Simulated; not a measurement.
# Infrared and Raman lines of AgI

AgI in the hexagonal space group P6₃/mmc, a = 4.419 Å and c = 6.411 Å. Zone-centre modes computed with PBEsol by linear response (a plane-wave cutoff of 420 eV and 6 × 6 × 4 k-points), at the computed lattice constants. Each line is drawn with a width of 4 cm⁻¹, chosen for the plot; the lines are those of transverse modes, and the longitudinal ones of polar modes lie higher.

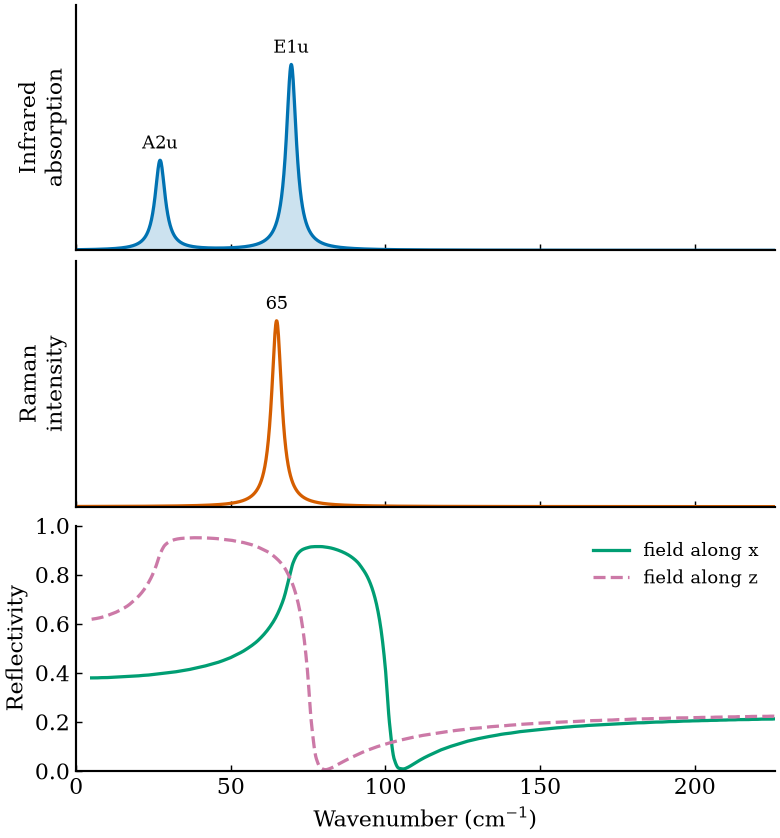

The primitive cell has four atoms, so there are 9 optical modes at the zone centre; they fall on six frequencies. In the infrared spectrum the E1u mode at 69.5 cm⁻¹ stands out. Only the mode at 64.8 cm⁻¹ shows in the Raman spectrum. No mode appears in both spectra, as must be in a crystal with inversion symmetry. The modes at 50, 65 and 110 cm⁻¹ have next to no strength in either spectrum. With the field along x more than 80 % of the light is reflected from about 70 to 95 cm⁻¹: the reststrahlen band. The reflectivity treats each mode as an oscillator whose damping is assumed to be 2 % of its frequency. Away from the zone centre this structure has imaginary frequencies with PBEsol, so it isn't stable at this level.

This is a hypothetical crystal: its structure was drawn up for calculations, not measured.

Measured cost: 9.8 min on 4 threads of Arm Neoverse V2, shared host (DFPT phonons and Raman tensors, PBEsol, AgI, 4 atoms, k-mesh 6×6×4, cutoff 420 eV).
